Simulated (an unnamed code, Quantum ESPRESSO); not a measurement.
# Ag(111), 5 layers: capacitance across a vacuum gap, part 2 of 5

How does the Fermi level of Ag(111), 5 layers move as charge is added against a counter-electrode?

Quantum ESPRESSO 7.5; plane-wave DFT, PBE, GBRV ultrasoft pseudopotentials; geometry by the unnamed code with PAW datasets.

So far. Step 2 (Geometry from the unnamed code): The relaxation lowers the energy by 2 meV an atom. Held were the atoms numbered 1, 2 and 3; the forces quoted are those on the free ones.

**3. Ground state: charge -0.0217 e**

ESM with bc3 puts vacuum below and a metal electrode at the cell's upper end, z = c/2, which holds the counter charge and sets the zero of potential. tot_charge counts missing electrons, so a negative value adds electrons. The energies and forces that the log prints for charged cells are not used here.

Level of this step: plane-wave DFT, PBE, GBRV ultrasoft pseudopotentials (Quantum ESPRESSO 7.5).

File q0.in:

```
&control
  prefix = 'q0'
  outdir = './out'
  pseudo_dir = './pseudo'
  calculation = 'scf'
  tprnfor = .true.
/
&system
  ibrav = 0
  nat = 5
  ntyp = 1
  ecutwfc = 40
  ecutrho = 200
  occupations = 'smearing'
  smearing = 'mv'
  degauss = 0.02
  assume_isolated = 'esm'
  esm_bc = 'bc3'
  tot_charge = -0.0217
/
&electrons
  conv_thr = 1e-08
  mixing_beta = 0.4
  electron_maxstep = 120
  mixing_mode = 'local-TF'
/
ATOMIC_SPECIES
  Ag  107.8682  ag_pbe_v1.4.uspp.F.UPF
CELL_PARAMETERS angstrom
  2.89206673507891 0.00000000002887 0.00000000000000
  1.44603336751446 2.50460326203269 0.00000000000000
  0.00000000000000 0.00000000000000 24.44545040390000
ATOMIC_POSITIONS crystal
  Ag  0.666666666667 0.666666666667 -0.134044839211
  Ag  0.000000000000 0.000000000000 -0.037447617211
  Ag  0.333333333333 0.333333333333 0.059149604889
  Ag  0.666666666667 0.666666666667 0.157402404970
  Ag  -0.000000000000 -0.000000000000 0.256767061565
K_POINTS automatic
  12 12 1 0 0 0
```

Started as:

```bash
$ OMP_NUM_THREADS=1 mpirun -n 8 pw.x -nk 8 -in q0.in > q0.out
```

Log:

```text
Program PWSCF v.7.5 starts
[citation notice left out]

     Parallel version (MPI & OpenMP), running on       8 processor cores
     Number of MPI processes:                 8
     Threads/MPI process:                     1

     MPI processes distributed on     1 nodes
[...]
Current dimensions of program PWSCF are:
     Max number of different atomic species (ntypx) = 10
     Max number of k-points (npk) =  40000
     Max angular momentum in pseudopotentials (lmaxx) =  4
     Message from routine setup:
     using ibrav=0 with symmetry is DISCOURAGED, use correct ibrav instead

     K-points division:     npool     =       8
     Subspace diagonalization in iterative solution of the eigenvalue problem:
     a serial algorithm will be used

     G-vector sticks info
     --------------------
     sticks:   dense  smooth     PW     G-vecs:    dense   smooth      PW
     Sum         421     313    109                57195    40469    7593

     Using Slab Decomposition

     bravais-lattice index     =            0
     lattice parameter (alat)  =       5.4652  a.u.
     unit-cell volume          =    1194.9284 (a.u.)^3
     number of atoms/cell      =            5
     number of atomic types    =            1
     number of electrons       =        95.02
     number of Kohn-Sham states=           57
     kinetic-energy cutoff     =      40.0000  Ry
     charge density cutoff     =     200.0000  Ry
     scf convergence threshold =      1.0E-08
     mixing beta               =       0.4000
     number of iterations used =            8  local-TF  mixing
     Exchange-correlation=  SLA  PW   PBX  PBC
                           (   1   4   3   4   0   0   0)

     Effective Screening Medium Method
     =================================
     Boundary Conditions: Vacuum-Slab-Metal
     total charge in unit cell        =  -0.0217
     grid points for fit at edges     =        4

     celldm(1)=   5.465214  celldm(2)=   0.000000  celldm(3)=   0.000000
     celldm(4)=   0.000000  celldm(5)=   0.000000  celldm(6)=   0.000000

     crystal axes: (cart. coord. in units of alat)
               a(1) = (   1.000000   0.000000   0.000000 )
               a(2) = (   0.500000   0.866025   0.000000 )
               a(3) = (   0.000000   0.000000   8.452589 )

     reciprocal axes: (cart. coord. in units 2 pi/alat)
               b(1) = (  1.000000 -0.577350  0.000000 )
               b(2) = ( -0.000000  1.154701  0.000000 )
               b(3) = (  0.000000  0.000000  0.118307 )

     PseudoPot. # 1 for Ag read from file:
     ./pseudo/ag_pbe_v1.4.uspp.F.UPF
     Pseudo is Ultrasoft + core correction, Zval = 19.0
     Generated by new atomic code, or converted to UPF format
     Using radial grid of  887 points,  6 beta functions with:
                l(1) =   0
                l(2) =   0
                l(3) =   1
                l(4) =   1
                l(5) =   2
                l(6) =   2
     Q(r) pseudized with  6 coefficients,  rinner =    1.300   1.300   1.300
                                                       1.300   1.300

     atomic species   valence    mass     pseudopotential
     Ag               19.00   107.86820     Ag( 1.00)

      6 Sym. Ops. (no inversion) found

   Cartesian axes

     site n.     atom                  positions (alat units)
         1        Ag     tau(   1) = (   1.0000000   0.5773503  -1.1330259  )
         2        Ag     tau(   2) = (   0.0000000   0.0000000  -0.3165293  )
         3        Ag     tau(   3) = (   0.5000000   0.2886751   0.4999673  )
         4        Ag     tau(   4) = (   1.0000000   0.5773503   1.3304578  )
         5        Ag     tau(   5) = (   0.0000000   0.0000000   2.1703463  )

     number of k points=    19  Marzari-Vanderbilt smearing, width (Ry)=  0.0200
                       cart. coord. in units 2pi/alat
        k(    1) = (   0.0000000   0.0000000   0.0000000), wk =   0.0138889
        k(    2) = (  -0.0000000   0.0962250   0.0000000), wk =   0.0833333
        k(    3) = (  -0.0000000   0.1924501   0.0000000), wk =   0.0833333
        k(    4) = (  -0.0000000   0.2886751   0.0000000), wk =   0.0833333
        k(    5) = (  -0.0000000   0.3849002   0.0000000), wk =   0.0833333
        k(    6) = (  -0.0000000   0.4811252   0.0000000), wk =   0.0833333
        k(    7) = (   0.0000000  -0.5773503   0.0000000), wk =   0.0416667
        k(    8) = (   0.0833333   0.1443376   0.0000000), wk =   0.0833333
        k(    9) = (   0.0833333   0.2405626   0.0000000), wk =   0.1666667
        k(   10) = (   0.0833333   0.3367877   0.0000000), wk =   0.1666667
[...]
k(   19) = (   0.3333333  -0.5773503   0.0000000), wk =   0.0277778

     Dense  grid:    57195 G-vectors     FFT dimensions: (  25,  25, 216)

     Smooth grid:    40469 G-vectors     FFT dimensions: (  24,  24, 192)

     Initial potential from superposition of free atoms

     starting charge      92.4998, renormalised to      95.0217

     negative rho (up, down):  2.491E-03 0.000E+00
     Starting wfcs are   65 randomized atomic wfcs

     Self-consistent Calculation

     iteration #  1     ecut=    40.00 Ry     beta= 0.40
     Davidson diagonalization with overlap
     c_bands:  2 eigenvalues not converged
     c_bands:  3 eigenvalues not converged
     ethr =  1.00E-02,  avg # of iterations = 11.8

     negative rho (up, down):  5.984E-02 0.000E+00

     total energy              =   -1477.42593455 Ry
     estimated scf accuracy    <      19.59328298 Ry

     iteration #  2     ecut=    40.00 Ry     beta= 0.40
[...]
negative rho (up, down):  3.619E-02 0.000E+00

[...]
total energy              =   -1476.67791289 Ry
     estimated scf accuracy    <     143.35971494 Ry

     iteration #  3     ecut=    40.00 Ry     beta= 0.40
[...]
negative rho (up, down):  4.886E-02 0.000E+00

[...]
total energy              =   -1477.32544277 Ry
     estimated scf accuracy    <       5.31652198 Ry

     iteration #  4     ecut=    40.00 Ry     beta= 0.40
[...]
negative rho (up, down):  3.495E-02 0.000E+00

[...]
total energy              =   -1477.88971014 Ry
     estimated scf accuracy    <       8.72275748 Ry

[...]
negative rho (up, down):  2.545E-02 0.000E+00

[...]
total energy              =   -1478.37989081 Ry
     estimated scf accuracy    <       0.12020703 Ry

     iteration # 13     ecut=    40.00 Ry     beta= 0.40
[...]
negative rho (up, down):  1.650E-02 0.000E+00

[...]
total energy              =   -1478.28344650 Ry
     estimated scf accuracy    <       0.07493931 Ry

     iteration # 14     ecut=    40.00 Ry     beta= 0.40
[...]
negative rho (up, down):  6.135E-03 0.000E+00

[...]
total energy              =   -1478.15601574 Ry
     estimated scf accuracy    <       0.00967501 Ry

[...]
iteration # 36     ecut=    40.00 Ry     beta= 0.40
[...]
negative rho (up, down):  1.936E-03 0.000E+00

[...]
total energy              =   -1478.06040051 Ry
     estimated scf accuracy    <       0.00000192 Ry

     iteration # 37     ecut=    40.00 Ry     beta= 0.40
[...]
negative rho (up, down):  1.893E-03 0.000E+00

[...]
total energy              =   -1478.06113832 Ry
     estimated scf accuracy    <       0.00000015 Ry

     iteration # 38     ecut=    40.00 Ry     beta= 0.40
[...]
negative rho (up, down):  1.884E-03 0.000E+00

[...]
total energy              =   -1478.06135818 Ry
     estimated scf accuracy    <       0.00000039 Ry

     iteration # 39     ecut=    40.00 Ry     beta= 0.40
[...]
negative rho (up, down):  1.866E-03 0.000E+00

[...]
total energy              =   -1478.06124852 Ry
     estimated scf accuracy    <       0.00000011 Ry

     iteration # 40     ecut=    40.00 Ry     beta= 0.40
[...]
negative rho (up, down):  1.867E-03 0.000E+00

[...]
total energy              =   -1478.06132854 Ry
     estimated scf accuracy    <       0.00000005 Ry

     iteration # 41     ecut=    40.00 Ry     beta= 0.40
[...]
negative rho (up, down):  1.856E-03 0.000E+00

[...]
total energy              =   -1478.06130591 Ry
     estimated scf accuracy    <       0.00000001 Ry

     iteration # 42     ecut=    40.00 Ry     beta= 0.40
[...]
negative rho (up, down):  1.853E-03 0.000E+00

[...]
total energy              =   -1478.06135064 Ry
     estimated scf accuracy    <       0.00000001 Ry

     iteration # 43     ecut=    40.00 Ry     beta= 0.40
[...]
negative rho (up, down):  1.843E-03 0.000E+00

[...]
End of self-consistent calculation

          k = 0.0000 0.0000 0.0000 (  5193 PWs)   bands (ev):

   -94.2022 -94.1763 -94.0875 -93.9935 -93.9618 -57.6997 -57.6558 -57.6158
   -57.6158 -57.5924 -57.5924 -57.5547 -57.4891 -57.4891 -57.4458 -57.4138
   -57.4138 -57.4114 -57.3830 -57.3830  -9.6430  -9.0021  -8.4768  -8.3267
    -8.2707  -7.0005  -6.9669  -6.9407  -6.9407  -6.8386  -6.8386  -6.8154
    -6.8154  -6.6466  -6.6466  -6.5958  -6.5958  -6.4350  -5.9211  -5.9211
    -5.8752  -5.8752  -5.6253  -5.6253  -5.3905  -5.3905  -5.2046  -5.2046
    -5.0088  -3.0141  -2.1350   0.4990   1.6274   2.0779   3.5725   3.7763
     6.2991

          k =-0.0000 0.0962 0.0000 (  5195 PWs)   bands (ev):

   -94.2014 -94.1755 -94.0868 -93.9927 -93.9610 -57.6976 -57.6547 -57.6245
   -57.6179 -57.6012 -57.5945 -57.5540 -57.4970 -57.4911 -57.4452 -57.4219
   -57.4159 -57.4107 -57.3911 -57.3850  -9.4542  -8.8210  -8.3493  -8.1800
    -8.1222  -7.0907  -7.0149  -6.9762  -6.8848  -6.8502  -6.8166  -6.7519
    -6.7336  -6.7269  -6.6369  -6.5602  -6.5284  -6.5018  -6.0001  -5.9976
    -5.9380  -5.8573  -5.7777  -5.6249  -5.5345  -5.3971  -5.3896  -5.1979
    -4.4987  -2.7186  -1.7255   0.6623   1.7926   2.2003   3.7268   3.9278
     6.4611

          k =-0.0000 0.1925 0.0000 (  5151 PWs)   bands (ev):

   -94.1993 -94.1734 -94.0848 -93.9907 -93.9590 -57.6921 -57.6535 -57.6457
   -57.6241 -57.6237 -57.6002 -57.5531 -57.5182 -57.4965 -57.4447 -57.4423
   -57.4215 -57.4132 -57.4084 -57.3906  -8.9412  -8.3671  -8.0613  -7.8705
    -7.7422  -7.3160  -7.1629  -7.1245  -7.0106  -6.8605  -6.7694  -6.6514
    -6.6357  -6.5599  -6.5403  -6.4668  -6.3986  -6.3645  -6.2368  -6.1293
    -6.0472  -5.9783  -5.8493  -5.7243  -5.6304  -5.3892  -5.1816  -5.0964
    -3.8077  -2.0113  -0.7335   1.1511   2.2844   2.5843   4.2000   4.3850
     6.9302

          k =-0.0000 0.2887 0.0000 (  5136 PWs)   bands (ev):

   -94.1964 -94.1705 -94.0820 -93.9878 -93.9561 -57.6863 -57.6790 -57.6552
   -57.6461 -57.6316 -57.6081 -57.5536 -57.5462 -57.5040 -57.4736 -57.4431
   -57.4409 -57.4291 -57.4058 -57.3983  -8.3765  -8.0610  -7.9645  -7.7461
    -7.6772  -7.4738  -7.3691  -7.1425  -7.0395  -6.8121  -6.7335  -6.6030
    -6.5566  -6.3607  -6.3223  -6.2337  -6.1912  -6.1086  -6.0719  -5.9985
    -5.8594  -5.8044  -5.7201  -5.6110  -5.6041  -5.3878  -5.1624  -4.5420
    -2.9878  -1.0883   0.5462   1.9640   3.0775   3.2921   4.9974   5.1525
     7.3922

          k =-0.0000 0.3849 0.0000 (  5104 PWs)   bands (ev):

   -94.1935 -94.1677 -94.0792 -93.9850 -93.9533 -57.7113 -57.6874 -57.6774
   -57.6423 -57.6393 -57.6157 -57.5732 -57.5545 -57.5114 -57.5029 -57.4728
   -57.4386 -57.4366 -57.4058 -57.4030  -8.2620  -8.1655  -8.0458  -8.0102
    -7.8161  -7.6736  -7.6241  -7.1278  -6.9848  -6.8530  -6.6882  -6.5449
    -6.3754  -6.3693  -6.0414  -5.9548  -5.7073  -5.6930  -5.6087  -5.5564
    -5.4334  -5.4288  -5.3769  -5.3003  -5.1572  -5.1318  -4.7346  -3.5838
    -1.9435  -0.0011   1.9399   3.0788   4.0353   4.3053   4.5831   5.2335
     6.0806

          k =-0.0000 0.4811 0.0000 (  5072 PWs)   bands (ev):

   -94.1914 -94.1655 -94.0772 -93.9830 -93.9513 -57.7336 -57.7087 -57.6760
   -57.6450 -57.6395 -57.6214 -57.5905 -57.5561 -57.5239 -57.5168 -57.4942
   -57.4421 -57.4369 -57.4113 -57.4010  -8.3864  -8.3095  -8.2061  -8.1735
    -7.9486  -7.8444  -7.7907  -7.2327  -7.0529  -6.9735  -6.7709  -6.4244
    -6.3007  -6.1524  -5.9276  -5.7101  -5.5396  -5.4857  -5.3009  -5.2410
    -5.2317  -5.1870  -5.0729  -5.0302  -5.0017  -3.5720  -3.0709  -2.1524
    -0.7642   0.7653   2.0941   2.5984   3.2024   4.0068   4.6479   5.2774
     5.5525

[...]
the Fermi energy is    -2.2355 ev

!    total energy              =   -1478.06132561 Ry
     estimated scf accuracy    <          3.4E-09 Ry
     smearing contrib. (-TS)   =      -0.00005618 Ry
     internal energy E=F+TS    =   -1478.06126943 Ry

     The total energy is F=E-TS. E is the sum of the following terms:
     one-electron contribution = -146279.65700791 Ry
     hartree contribution      =   73120.65414724 Ry
     xc contribution           =    -144.86267269 Ry
     ewald contribution        =   71825.80426393 Ry

     convergence has been achieved in  43 iterations

     negative rho (up, down):  1.843E-03 0.000E+00

     Forces acting on atoms (cartesian axes, Ry/au):

     atom    1 type  1   force =     0.00000000    0.00000000   -0.00690850
     atom    2 type  1   force =     0.00000000    0.00000000    0.00206153
     atom    3 type  1   force =     0.00000000    0.00000000    0.00437561
     atom    4 type  1   force =     0.00000000    0.00000000   -0.00008423
     atom    5 type  1   force =     0.00000000    0.00000000    0.00066592

     Total force =     0.008460     Total SCF correction =     0.000297

[...]
=------------------------------------------------------------------------------=
   JOB DONE.
=------------------------------------------------------------------------------=
[...]
```

This step gave:

```
Fermi energy                                                   : -2.236 eV
vacuum line at the lower end of the cell, over the Fermi level : 4.483 eV
slope of the potential above                                   : -0.5398 eV/Å
vacuum line at the upper end of the cell, over the Fermi level : 2.236 eV
```

The potential energy, planar mean oscillates, so the rows of the table below give means over windows of 2.43 Å about each position, cut where the curve ends. Its maxima inside the range that stand out by 2 % of the span (Å: eV): -2.1: 0.710, 0.2: 0.805, 2.6: 1.02, 5.1: 1.10, 8.5: 4.03. Its minima: -3.3: -22.6, -0.9: -22.8, 1.5: -22.6, 3.9: -22.8, 6.2: -22.4.

Electrostatic potential energy of an electron; zero at the Fermi level. Table of potential energy, planar mean by z; means over each step:

```
 z (Å)  potential energy, planar mean (eV)
-11.01                                4.48
 -8.58                                4.48
 -6.15                                4.37
 -3.72                               -7.70
 -1.29                               -8.68
  1.14                               -8.53
  3.57                               -8.55
  6.00                               -8.36
  8.43                                3.51
 10.86                                2.97
```

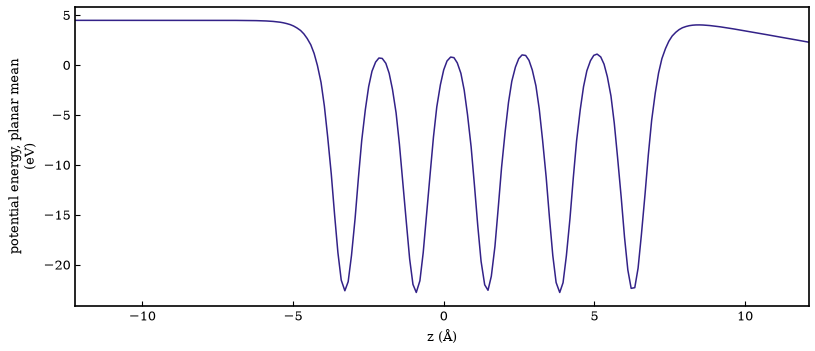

Potential energy, planar mean, plotted against z.

The run needed 43 iterations to bring the estimated error under 1e-08 Ry.

Inside the slab this potential holds the local part of the pseudopotentials, which can be repulsive at the nuclei; only its value in the vacuum has a meaning of its own.

Gauss's law asks for a slope of 180.95 q/A = -0.542 eV/Å in the gap; the run gives -0.540.

**4. Ground state: charge -0.0109 e**

The charge is stepped; where the run before has converged, its density is the start.

q1.in, as its differences from the input of step 3:

```diff
@@ -1,3 +1,3 @@
 &control
-  prefix = 'q0'
+  prefix = 'q1'
   outdir = './out'
@@ -18,3 +18,3 @@
   esm_bc = 'bc3'
-  tot_charge = -0.0217
+  tot_charge = -0.0109
 /
@@ -25,2 +25,3 @@
   mixing_mode = 'local-TF'
+  startingpot = 'file'
 /
```

Started as:

```bash
$ cp -r out/q0.save out/q1.save
$ OMP_NUM_THREADS=1 mpirun -n 8 pw.x -nk 8 -in q1.in > q1.out
```

Log:

```text
[banner, memory and clock lines left out]
Program PWSCF v.7.5 starts
[...]
Message from routine setup:
[...]
number of electrons       =        95.01
     number of Kohn-Sham states=           57
     kinetic-energy cutoff     =      40.0000  Ry
     charge density cutoff     =     200.0000  Ry
[...]
number of k points=    19  Marzari-Vanderbilt smearing, width (Ry)=  0.0200
[...]
Dense  grid:    57195 G-vectors     FFT dimensions: (  25,  25, 216)
[...]
The initial density is read from file :
[...]
negative rho (up, down):  1.843E-03 0.000E+00
     Starting wfcs are   65 randomized atomic wfcs
[...]
negative rho (up, down):  1.900E-03 0.000E+00
[...]
estimated scf accuracy    <       0.45040920 Ry
[...]
negative rho (up, down):  2.456E-03 0.000E+00
[...]
estimated scf accuracy    <       0.24270609 Ry
[...]
negative rho (up, down):  1.526E-03 0.000E+00
[...]
estimated scf accuracy    <       0.02773090 Ry
[...]
negative rho (up, down):  8.442E-04 0.000E+00
[...]
estimated scf accuracy    <       0.00524489 Ry
[...]
negative rho (up, down):  7.796E-04 0.000E+00
[...]
estimated scf accuracy    <       0.00555034 Ry
[...]
negative rho (up, down):  7.936E-04 0.000E+00
[...]
estimated scf accuracy    <       0.00098346 Ry
[...]
negative rho (up, down):  8.374E-04 0.000E+00
[...]
estimated scf accuracy    <       0.00076324 Ry
[...]
negative rho (up, down):  1.047E-03 0.000E+00
[...]
estimated scf accuracy    <       0.00009698 Ry
[...]
negative rho (up, down):  1.040E-03 0.000E+00
[...]
estimated scf accuracy    <       0.00003699 Ry
[...]
negative rho (up, down):  1.563E-03 0.000E+00
[...]
estimated scf accuracy    <       0.00004267 Ry
[...]
negative rho (up, down):  1.618E-03 0.000E+00
[...]
estimated scf accuracy    <       0.00005059 Ry
[...]
negative rho (up, down):  1.767E-03 0.000E+00
[...]
estimated scf accuracy    <       0.00005936 Ry
[...]
negative rho (up, down):  1.883E-03 0.000E+00
[...]
estimated scf accuracy    <       0.00001604 Ry
[...]
negative rho (up, down):  1.882E-03 0.000E+00
[...]
estimated scf accuracy    <       0.00000088 Ry
[...]
negative rho (up, down):  1.876E-03 0.000E+00
[...]
estimated scf accuracy    <       0.00000056 Ry
[...]
negative rho (up, down):  1.867E-03 0.000E+00
[...]
estimated scf accuracy    <       0.00000051 Ry
[...]
negative rho (up, down):  1.871E-03 0.000E+00
[...]
estimated scf accuracy    <       0.00000048 Ry
[...]
negative rho (up, down):  1.901E-03 0.000E+00
[...]
estimated scf accuracy    <       0.00000316 Ry
[...]
negative rho (up, down):  1.907E-03 0.000E+00
[...]
estimated scf accuracy    <       0.00000004 Ry
[...]
negative rho (up, down):  1.917E-03 0.000E+00
[...]
estimated scf accuracy    <       0.00000010 Ry
[...]
negative rho (up, down):  1.917E-03 0.000E+00
[...]
estimated scf accuracy    <       0.00000006 Ry
[...]
negative rho (up, down):  1.915E-03 0.000E+00
[...]
estimated scf accuracy    <       0.00000003 Ry
[...]
negative rho (up, down):  1.916E-03 0.000E+00
[...]
estimated scf accuracy    <       0.00000001 Ry
[...]
negative rho (up, down):  1.914E-03 0.000E+00
[...]
the Fermi energy is    -3.3605 ev
!    total energy              =   -1478.05857887 Ry
     estimated scf accuracy    <          2.0E-09 Ry
     smearing contrib. (-TS)   =      -0.00002107 Ry
     internal energy E=F+TS    =   -1478.05855780 Ry
[...]
one-electron contribution = -146271.80661381 Ry
     hartree contribution      =   73112.80306632 Ry
     xc contribution           =    -144.85927423 Ry
     ewald contribution        =   71825.80426393 Ry
     convergence has been achieved in  24 iterations
     negative rho (up, down):  1.914E-03 0.000E+00
[...]
Total force =     0.008443     Total SCF correction =     0.000318
[...]
```

This step gave:

| Property | Result |
| --- | --- |
| Fermi energy | -3.361 eV |
| vacuum line at the lower end of the cell, over the Fermi level | 4.485 eV |
| slope of the potential above | -0.2711 eV/Å |
| vacuum line at the upper end of the cell, over the Fermi level | 3.361 eV |

The electrode's potential over the Fermi level goes from 2.236 to 3.361 eV, the far face's from 4.483 to 4.485 eV.

(Part 2 of 5 ends here.)

[Logs are printed without paths, hosts, clocks, repeated set-up lines and the standing remarks that a program may print on its own settings, such as how far it seeks lower states.]

[Hosts, paths, dates, database ids (printed as entryN), source tags and the programs' standing remarks are cut or masked in the printed files.]

[Maps of the electrostatic potential energy from the unnamed code leave out the sawtooth potential of an applied field or a dipole correction, so their vacuum need not be flat; planar profiles and work functions include it.]
